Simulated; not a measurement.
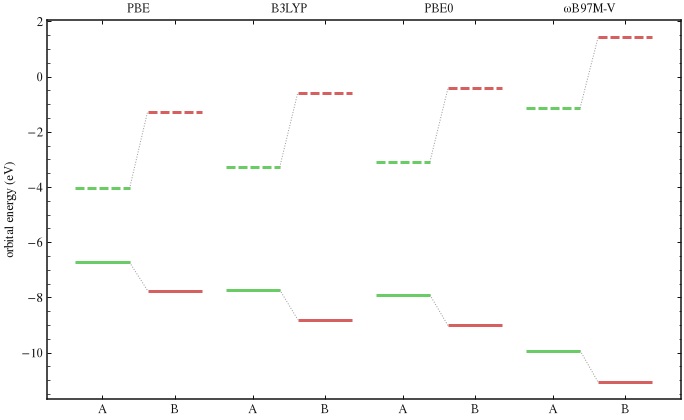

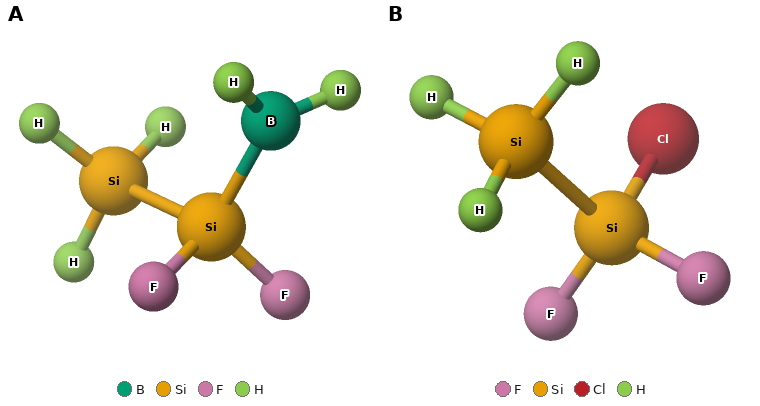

One change: A, BSi₂H₅F₂ (SMILES B[Si](F)(F)[SiH3]), becomes B, Si₂H₃ClF₂ (SMILES F[Si](F)([SiH3])Cl). BH₂ on Si is replaced by Cl. HOMO (solid) and LUMO (dashed) computed in def2-TZVPP at PBE0-D4/def2-TZVP geometries, both minima by their frequencies, gas phase. Empty levels above zero depend strongly on the basis.

Q: What does the change do to HOMO and LUMO?

A: PBE: the HOMO falls by 1.02 eV, the LUMO rises by 2.78 eV, and the separation goes from 2.67 to 6.47 eV. B3LYP: the HOMO falls by 1.08 eV, the LUMO rises by 2.69 eV, and the separation goes from 4.45 to 8.22 eV. PBE0: the HOMO falls by 1.11 eV, the LUMO rises by 2.66 eV, and the separation goes from 4.82 to 8.59 eV. ωB97M-V: the HOMO falls by 1.14 eV, the LUMO rises by 2.56 eV, and the separation goes from 8.79 to 12.50 eV.

Q: Do the functionals agree on the effect?

A: They agree on the direction for both levels; the HOMO shift lies between −1.14 and −1.02 eV and the LUMO shift between 2.56 and 2.78 eV, while the separations themselves differ by up to 6.1 eV between functionals.
